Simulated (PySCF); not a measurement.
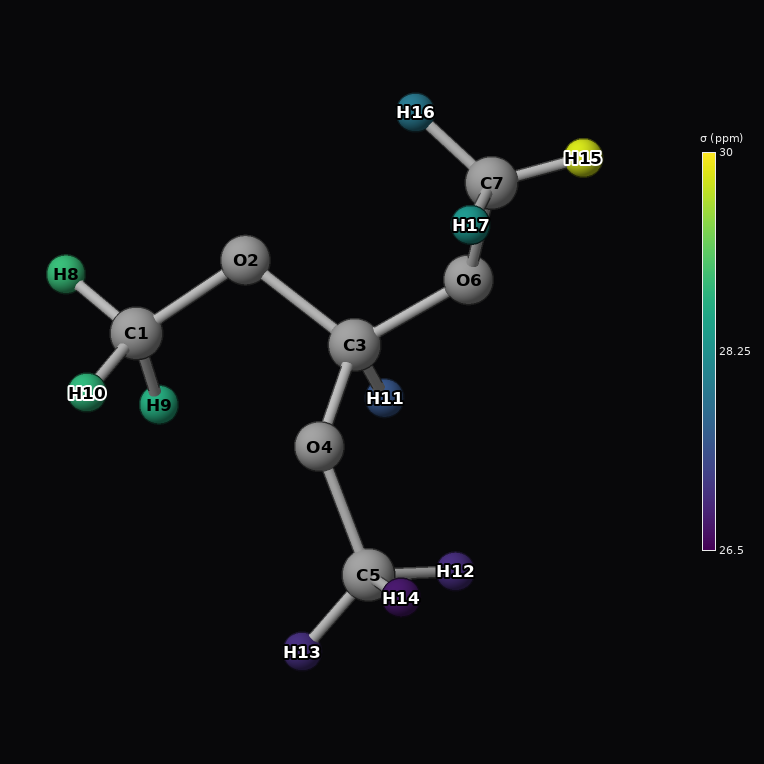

Atoms are coloured by their isotropic NMR shieldings (H only, the others grey). Geometry: a frame of a GFN2-xTB molecular-dynamics simulation, not a minimum. Properties computed with GIAO PBE0/pcSseg-1 NMR shielding, non-relativistic, gas phase (PySCF 2.14.0).

List the isotropic NMR shieldings of the H atoms.

```json
{"atom": "H8", "σ (ppm)": "28.86"}
{"atom": "H9", "σ (ppm)": "28.68"}
{"atom": "H10", "σ (ppm)": "28.78"}
{"atom": "H11", "σ (ppm)": "27.45"}
{"atom": "H12", "σ (ppm)": "26.96"}
{"atom": "H13", "σ (ppm)": "26.98"}
{"atom": "H14", "σ (ppm)": "26.74"}
{"atom": "H15", "σ (ppm)": "29.77"}
{"atom": "H16", "σ (ppm)": "27.90"}
{"atom": "H17", "σ (ppm)": "28.32"}
```

Cost: the PBE0/pcSseg-1 NMR shielding run behind this (17 atoms in its input) took 55 s of wall time on one thread (processor not recorded).
